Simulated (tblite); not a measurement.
## CH₁₃BN₂Si₃: geometry relaxation (part 1 of 4)

System: CH₁₃BN₂Si₃.
Method: GFN2-xTB geometry optimisation, gas phase (tblite 0.8.0).

It belongs to a series of runs on one base structure; here: constitutional isomer.

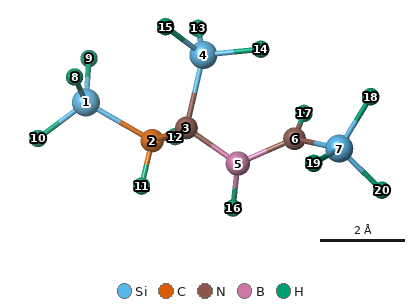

Fig. 1: The structure as given in the input (ball-and-stick view, seen at a tilt; atoms are numbered from 1 in the order of the input).

The input:
```
{"job": {"kind": "relax", "xc": "GFN2-xTB", "basis": "xTB"}, "charge": 0, "multiplicity": 1}
Si    -3.148200    -0.653200    -0.102200
C     -1.474700    -0.986400    -0.797800
N     -0.415500    -0.448100     0.056000
Si    -0.570400     1.342600     0.218600
B      0.960400    -0.844300    -0.413900
N      1.965100     0.176700    -0.835300
Si     3.468300     0.283100     0.004600
H     -3.100600    -0.196400     1.291000
H     -3.775300     0.392100    -0.925100
H     -4.041400    -1.847100    -0.199400
H     -1.338000    -2.106500    -0.788500
H     -1.360900    -0.687400    -1.850200
H     -1.348300     1.933700    -0.847400
H      0.794500     1.922800     0.260800
H     -1.236800     1.659700     1.491700
H      0.997600    -1.883100    -1.005500
H      1.700400     0.844700    -1.541500
H      3.845900     1.708000     0.152100
H      3.502700    -0.287800     1.357100
H      4.570300    -0.312300    -0.757300
```

The first line tells a small driver script what to run in tblite; the rest is the geometry in Å.

Launched with:
```bash
OMP_NUM_THREADS=1 python <driver script> task.json out
```

Output:
```
step      E/eV     max force
  0    -573.70873    3.035
  1    -574.03675    2.017
  2    -574.26491    1.317
  3    -574.38389    1.038
  4    -574.51066    0.580
  5    -574.56611    0.762
  6    -574.62453    0.885
  7    -574.69555    0.839
  8    -574.77279    0.581
  9    -574.82423    0.591
 10    -574.86342    0.509
 11    -574.89615    0.399
 12    -574.93080    0.516
 13    -574.96461    0.406
 14    -574.98841    0.308
 15    -575.00269    0.369
 16    -575.01934    0.302
 17    -575.03446    0.269
 18    -575.04450    0.194
 19    -575.05038    0.168
 20    -575.05539    0.162
 21    -575.06192    0.207
 22    -575.06982    0.230
 23    -575.07775    0.185
 24    -575.08385    0.135
 25    -575.08797    0.125
 26    -575.09118    0.136
 27    -575.09463    0.152
 28    -575.09944    0.196
 29    -575.10715    0.281
 30    -575.11806    0.311
 31    -575.12922    0.334
 32    -575.14158    0.267
 33    -575.15338    0.239
 34    -575.16356    0.252
 35    -575.17248    0.195
 36    -575.17865    0.170
 37    -575.18335    0.176
 38    -575.18991    0.226
 39    -575.19992    0.281
 40    -575.21140    0.227
 41    -575.22236    0.293
 42    -575.23070    0.192
 43    -575.23985    0.267
 44    -575.24613    0.213
 45    -575.25458    0.163
 46    -575.26033    0.161
 47    -575.26487    0.171
 48    -575.26895    0.171
 49    -575.27367    0.147
 50    -575.27807    0.141
 51    -575.28132    0.164
 52    -575.28419    0.160
 53    -575.28719    0.132
 54    -575.29130    0.138
 55    -575.29541    0.120
 56    -575.29920    0.133
 57    -575.30254    0.117
 58    -575.30596    0.141
 59    -575.30906    0.118
 60    -575.31229    0.152
 61    -575.31510    0.100
 62    -575.31760    0.124
 63    -575.31932    0.141
 64    -575.32280    0.130
 65    -575.32618    0.167
 66    -575.33001    0.133
 67    -575.33346    0.113
 68    -575.33607    0.087
 69    -575.33757    0.089
 70    -575.33890    0.158
 71    -575.34049    0.119
 72    -575.34332    0.167
 73    -575.34594    0.175
 74    -575.34827    0.149
 75    -575.35032    0.143
 76    -575.35213    0.100
 77    -575.35379    0.088
 78    -575.35538    0.124
 79    -575.35668    0.089
 80    -575.35788    0.126
 81    -575.35911    0.089
 82    -575.36056    0.114
 83    -575.36183    0.100
 84    -575.36286    0.101
 85    -575.36377    0.103
 86    -575.36475    0.078
 87    -575.36586    0.079
 88    -575.36692    0.080
 89    -575.36778    0.067
 90    -575.36851    0.062
 91    -575.36915    0.060
 92    -575.36978    0.066
 93    -575.37038    0.074
 94    -575.37095    0.062
 95    -575.37146    0.061
 96    -575.37193    0.049
 97    -575.37238    0.067
 98    -575.37298    0.073
 99    -575.37376    0.062
100    -575.37490    0.068
101    -575.37541    0.070
102    -575.37618    0.065
103    -575.37701    0.065
104    -575.37852    0.099
105    -575.38072    0.122
106    -575.38356    0.155
107    -575.38633    0.154
108    -575.38860    0.099
109    -575.39047    0.097
110    -575.39258    0.086
111    -575.39665    0.130
112    -575.39991    0.121
113    -575.40430    0.129
114    -575.40771    0.157
115    -575.41078    0.128
116    -575.41329    0.157
117    -575.41607    0.121
118    -575.41884    0.119
119    -575.42119    0.100
120    -575.42364    0.103
121    -575.42597    0.094
122    -575.42792    0.096
123    -575.43019    0.105
124    -575.43244    0.127
125    -575.43447    0.132
126    -575.43645    0.107
127    -575.43809    0.115
128    -575.43975    0.090
129    -575.44160    0.113
130    -575.44394    0.128
131    -575.44621    0.147
132    -575.44855    0.125
133    -575.45029    0.121
134    -575.45236    0.098
135    -575.45410    0.115
136    -575.45563    0.086
137    -575.45727    0.105
138    -575.45883    0.101
139    -575.46042    0.095
140    -575.46223    0.092
141    -575.46384    0.090
142    -575.46522    0.080
143    -575.46622    0.069
144    -575.46710    0.057
145    -575.46779    0.054
146    -575.46847    0.053
147    -575.46917    0.062
148    -575.46989    0.069
149    -575.47073    0.078
150    -575.47156    0.064
151    -575.47223    0.058
152    -575.47282    0.043
153    -575.47331    0.053
154    -575.47390    0.062
155    -575.47477    0.074
156    -575.47582    0.088
157    -575.47695    0.068
158    -575.47792    0.065
159    -575.47862    0.067
160    -575.47925    0.056
161    -575.47995    0.074
162    -575.48088    0.096
163    -575.48192    0.077
164    -575.48285    0.048
165    -575.48334    0.047
166    -575.48411    0.067
167    -575.48498    0.088
168    -575.48614    0.085
169    -575.48719    0.078
170    -575.48760    0.114
171    -575.48848    0.071
172    -575.48900    0.071
173    -575.48963    0.062
174    -575.49018    0.055
175    -575.49098    0.043
176    -575.49150    0.036
177    -575.49178    0.035
178    -575.49190    0.024
179    -575.49198    0.019
180    -575.49208    0.021
181    -575.49221    0.028
182    -575.49236    0.031
183    -575.49252    0.031
184    -575.49268    0.025
185    -575.49283    0.024
186    -575.49298    0.026
187    -575.49314    0.028
188    -575.49329    0.025
189    -575.49347    0.026
190    -575.49370    0.029
191    -575.49400    0.041
192    -575.49429    0.040
193    -575.49451    0.033
194    -575.49466    0.030
195    -575.49483    0.031
196    -575.49502    0.031
197    -575.49520    0.029
198    -575.49532    0.030
199    -575.49545    0.036
200    -575.49560    0.042
201    -575.49585    0.040
202    -575.49602    0.036
203    -575.49622    0.029
204    -575.49640    0.029
205    -575.49663    0.030
206    -575.49685    0.027
207    -575.49702    0.026
208    -575.49712    0.021
209    -575.49718    0.018
210    -575.49722    0.015
211    -575.49725    0.016
212    -575.49729    0.014
213    -575.49735    0.021
214    -575.49742    0.024
215    -575.49752    0.020
216    -575.49760    0.018
217    -575.49765    0.013
218    -575.49768    0.010
219    -575.49771    0.011
220    -575.49774    0.011
221    -575.49776    0.013
222    -575.49778    0.010
```

Trajectory as extended XYZ (Å, eV, eV/Å), 40 of the 223 frames kept, from step=0 to step=222:
```
20
Properties=species:S:1:pos:R:3:forces:R:3 step=0 energy=-573.70873
Si   -3.1482   -0.6532   -0.1022   -1.8210   0.1470   0.3580
C    -1.4747   -0.9864   -0.7978    1.0560  -1.9410   0.1930
N    -0.4155   -0.4481    0.0560    1.9910   1.7650  -1.4610
Si   -0.5704    1.3426    0.2186    0.6720  -0.5680   0.9440
B     0.9604   -0.8443   -0.4139   -1.5480   1.0300  -1.4610
N     1.9651    0.1767   -0.8353   -0.1100  -1.4270   1.0830
Si    3.4683    0.2831    0.0046    0.3520   0.5520  -0.2130
H    -3.1006   -0.1964    1.2910    0.0010  -0.1440  -0.0870
H    -3.7753    0.3921   -0.9251   -0.0550   0.0360   0.0410
H    -4.0414   -1.8471   -0.1994    0.3360   0.2860   0.0400
H    -1.3380   -2.1065   -0.7885   -0.0120   0.7180  -0.1990
H    -1.3609   -0.6874   -1.8502   -0.0010   0.0350   0.2240
H    -1.3483    1.9337   -0.8474   -0.1280   0.0740  -0.3990
H     0.7945    1.9228    0.2608   -0.6090   0.0540   0.1010
H    -1.2368    1.6597    1.4917    0.0270  -0.1860  -0.0690
H     0.9976   -1.8831   -1.0055    0.2940   0.0040   0.8240
H     1.7004    0.8447   -1.5415    0.0400  -0.0620   0.3660
H     3.8459    1.7080    0.1521   -0.1950  -0.0920  -0.0550
H     3.5027   -0.2878    1.3571   -0.2770  -0.0970  -0.1100
H     4.5703   -0.3123   -0.7573   -0.0140  -0.1830  -0.1190
20
Properties=species:S:1:pos:R:3:forces:R:3 step=6 energy=-574.62453
Si   -3.2085   -0.6386   -0.0956   -0.2590  -0.0310   0.1070
C    -1.4837   -1.0243   -0.7573    0.3000  -0.1520  -0.2850
N    -0.3445   -0.2905   -0.2066    0.2380   0.0430  -0.0220
Si   -0.5664    1.3790    0.2541    0.1870  -0.1640   0.0150
B     0.9125   -0.7958   -0.6230    0.0330  -0.1510   0.5340
N     2.0220    0.0908   -0.7740    0.0140  -0.1080  -0.2690
Si    3.5294    0.2976    0.0014    0.1410   0.0300  -0.0160
H    -3.1173   -0.2171    1.3015   -0.1020  -0.0340   0.0130
H    -3.8052    0.4192   -0.9300   -0.0040  -0.0730   0.1260
H    -4.0321   -1.8543   -0.1968    0.0560   0.0940  -0.0100
H    -1.2767   -2.1089   -0.7722    0.0130   0.3390   0.3050
H    -1.4228   -0.7262   -1.8000   -0.6200  -0.2070  -0.5970
H    -1.3312    1.9265   -0.8522   -0.2550   0.3530  -0.2120
H     0.7570    1.9788    0.3001   -0.0310   0.1690   0.1430
H    -1.2549    1.6075    1.5279    0.0040  -0.2150  -0.0270
H     1.0317   -1.9360   -0.8691    0.0090  -0.1570   0.1200
H     1.7418    0.8106   -1.4117    0.1350   0.4740   0.0300
H     3.8126    1.7363    0.1355   -0.0370  -0.0490  -0.0700
H     3.4521   -0.2999    1.3238    0.0030  -0.1170   0.1900
H     4.5786   -0.3437   -0.7880    0.1760  -0.0420  -0.0730
20
Properties=species:S:1:pos:R:3:forces:R:3 step=11 energy=-574.89615
Si   -3.2218   -0.6372   -0.0803    0.3560   0.0080  -0.0330
C    -1.4813   -0.9963   -0.8140   -0.2670   0.0720   0.0790
N    -0.3130   -0.2270   -0.3679   -0.3240  -0.0270  -0.1850
Si   -0.5587    1.3936    0.2192   -0.1780   0.1680  -0.3150
B     0.9599   -0.8147   -0.6057    0.0200   0.0810  -0.2050
N     2.0778    0.0480   -0.8319    0.0140   0.0880  -0.0220
Si    3.5738    0.2714   -0.0046    0.0120  -0.2110   0.0360
H    -3.1619   -0.2386    1.3211   -0.0390  -0.0250   0.0690
H    -3.8305    0.4177   -0.8948   -0.0630   0.0320   0.0570
H    -4.0266   -1.8529   -0.2013   -0.0040  -0.0560  -0.0310
H    -1.2312   -2.0516   -0.6787   -0.1040  -0.0260  -0.0860
H    -1.6213   -0.8352   -1.9022    0.2720  -0.1390   0.2240
H    -1.3664    2.0150   -0.8641    0.1080   0.0870   0.2800
H     0.7320    2.0660    0.3673   -0.0710   0.0060   0.0130
H    -1.2556    1.5029    1.5229    0.1030  -0.2000  -0.2510
H     1.0559   -1.9902   -0.7446    0.0840   0.2680   0.2470
H     1.8049    0.9001   -1.3017   -0.1150  -0.0470   0.1160
H     3.7893    1.7316    0.1057    0.0450  -0.2190  -0.0100
H     3.4374   -0.3281    1.3354    0.1660   0.0610  -0.1420
H     4.6320   -0.3639   -0.8123   -0.0150   0.0800   0.1590
20
Properties=species:S:1:pos:R:3:forces:R:3 step=17 energy=-575.03446
Si   -3.2014   -0.6292   -0.0614   -0.2190   0.0220  -0.0040
C    -1.5088   -0.9994   -0.8391    0.1640   0.0100   0.0220
N    -0.3429   -0.1812   -0.5186    0.2030   0.1460   0.0980
Si   -0.5694    1.4177    0.1222   -0.0460   0.0160   0.1640
B     0.9518   -0.7697   -0.6477    0.0880   0.0530   0.0250
N     2.0851    0.0641   -0.8647   -0.1120   0.0260   0.2190
Si    3.5901    0.2059   -0.0148   -0.1590   0.0310  -0.1080
H    -3.1948   -0.2675    1.3545    0.0640  -0.0480  -0.0050
H    -3.8616    0.4253   -0.8385    0.0110   0.0540   0.0480
H    -3.9990   -1.8516   -0.2164    0.0230  -0.0270  -0.0080
H    -1.2467   -2.0379   -0.6387    0.0290  -0.1760   0.0830
H    -1.6466   -0.9460   -1.9237   -0.0700  -0.0270  -0.1800
H    -1.3978    2.1573   -0.8296   -0.0240   0.1110  -0.0780
H     0.6924    2.1162    0.3960   -0.0590  -0.0780  -0.1570
H    -1.2330    1.3504    1.4358   -0.0310  -0.0570  -0.0760
H     1.0961   -1.9349   -0.5726   -0.0230   0.0350   0.0120
H     1.7938    0.9657   -1.2096    0.0170   0.0690  -0.0700
H     3.8030    1.6513    0.0884    0.0940   0.0970   0.0380
H     3.4977   -0.3515    1.3322    0.0370  -0.1130   0.0270
H     4.6867   -0.3743   -0.7857    0.0130  -0.1470  -0.0500
20
Properties=species:S:1:pos:R:3:forces:R:3 step=23 energy=-575.07775
Si   -3.2071   -0.6330   -0.0732   -0.0170  -0.0200   0.0170
C    -1.4956   -1.0068   -0.8438   -0.1730  -0.0660   0.0090
N    -0.3469   -0.1583   -0.5301   -0.1210  -0.1010  -0.0690
Si   -0.6097    1.4383    0.1055    0.0300  -0.1430  -0.0480
B     0.9530   -0.7372   -0.6269   -0.0790   0.0930   0.0790
N     2.0642    0.1212   -0.8104    0.0680  -0.0320  -0.0560
Si    3.5960    0.2030   -0.0215    0.1090   0.0340   0.0520
H    -3.1737   -0.3036    1.3559    0.0190  -0.0720  -0.0800
H    -3.8702    0.4614   -0.8020    0.0690  -0.0840   0.0630
H    -3.9891   -1.8707   -0.2292    0.0330   0.0890  -0.0380
H    -1.2432   -2.0505   -0.6063    0.0690   0.1550   0.0060
H    -1.6461   -0.9914   -1.9369    0.0720   0.0010   0.0780
H    -1.4022    2.2353   -0.8338   -0.0750  -0.0010  -0.0560
H     0.6679    2.1031    0.3288    0.0370   0.0760   0.0210
H    -1.2638    1.2876    1.4056   -0.0780   0.0850   0.0500
H     1.1047   -1.8991   -0.5223    0.0080   0.0590  -0.0060
H     1.7923    1.0048   -1.2131    0.0240   0.0380   0.0280
H     3.8563    1.6444    0.1002    0.0800  -0.0260   0.0060
H     3.5375   -0.4016    1.3090   -0.0190  -0.0440   0.0330
H     4.6705   -0.4362   -0.7877   -0.0580  -0.0400  -0.0900
20
Properties=species:S:1:pos:R:3:forces:R:3 step=28 energy=-575.09944
Si   -3.2142   -0.6429   -0.0757    0.1710  -0.0450  -0.0100
C    -1.5101   -1.0138   -0.8464    0.1540   0.0140  -0.0320
N    -0.3686   -0.1455   -0.5625    0.0370   0.0660   0.0660
Si   -0.6333    1.4372    0.0892   -0.0670   0.1820  -0.0250
B     0.9458   -0.7000   -0.6047    0.0120  -0.0500  -0.0640
N     2.0698    0.1429   -0.7884   -0.0190   0.0840   0.0170
Si    3.6173    0.1982   -0.0175   -0.0070  -0.0940   0.0030
H    -3.1565   -0.3491    1.3486    0.0030  -0.0280   0.1460
H    -3.8604    0.4665   -0.7673   -0.0520   0.0940  -0.0670
H    -3.9863   -1.8679   -0.2529   -0.1160  -0.1080  -0.0660
H    -1.2171   -2.0326   -0.5751   -0.0430  -0.0620   0.0000
H    -1.6488   -1.0289   -1.9380   -0.0050  -0.0290   0.0090
H    -1.4197    2.2634   -0.8432   -0.0300  -0.1040   0.0180
H     0.6444    2.1170    0.3007   -0.0470   0.0150   0.0520
H    -1.2999    1.2828    1.3896    0.0030   0.1060  -0.0430
H     1.1119   -1.8571   -0.4851   -0.0210  -0.0070   0.0280
H     1.8135    1.0324   -1.1903    0.0160   0.0200   0.0230
H     3.9167    1.6359    0.1090    0.0550  -0.1320   0.0060
H     3.5509   -0.4429    1.3007    0.0110   0.0430  -0.0260
H     4.6396   -0.4850   -0.8229   -0.0550   0.0380  -0.0330
20
Properties=species:S:1:pos:R:3:forces:R:3 step=34 energy=-575.16356
Si   -3.1869   -0.7006   -0.0745   -0.2440   0.0540   0.0320
C    -1.4782   -1.0328   -0.8441   -0.0370   0.0730   0.1070
N    -0.3975   -0.0841   -0.5752    0.0940   0.0250   0.0140
Si   -0.7222    1.5064    0.0376   -0.0160  -0.0340   0.0380
B     0.9365   -0.5925   -0.5656    0.0890  -0.0400   0.0500
N     2.0695    0.2453   -0.7107   -0.0270  -0.0060   0.0340
Si    3.6551    0.1216   -0.0215   -0.1330  -0.0410  -0.1490
H    -3.0976   -0.5255    1.3867   -0.0470  -0.0850  -0.2020
H    -3.8203    0.4846   -0.6878    0.0980  -0.1500   0.1050
H    -4.0325   -1.8767   -0.3771    0.1600   0.1520   0.0470
H    -1.1586   -2.0232   -0.5043    0.0760  -0.0300  -0.0120
H    -1.6057   -1.1300   -1.9322    0.0500   0.0820   0.0230
H    -1.5412    2.2637   -0.9076   -0.0360   0.0360  -0.1280
H     0.5549    2.1827    0.2683   -0.0970   0.0580  -0.0100
H    -1.4191    1.4090    1.3274   -0.0040   0.0230  -0.0050
H     1.1108   -1.7412   -0.3858    0.0350  -0.0290  -0.0230
H     1.8768    1.1458   -1.1223   -0.0410   0.0180   0.0880
H     4.1503    1.4933    0.1437   -0.0230   0.0060  -0.0150
H     3.5955   -0.5353    1.2850    0.0210  -0.0450  -0.0310
H     4.5054   -0.5999   -0.9720    0.0820  -0.0690   0.0360
```

Timing: the GFN2-xTB geometry optimisation behind this (20 atoms in its input) took 1.9 s (wall time) on one thread of Arm Neoverse V2, with a peak memory of 0.18 GiB. The host was shared with other jobs.
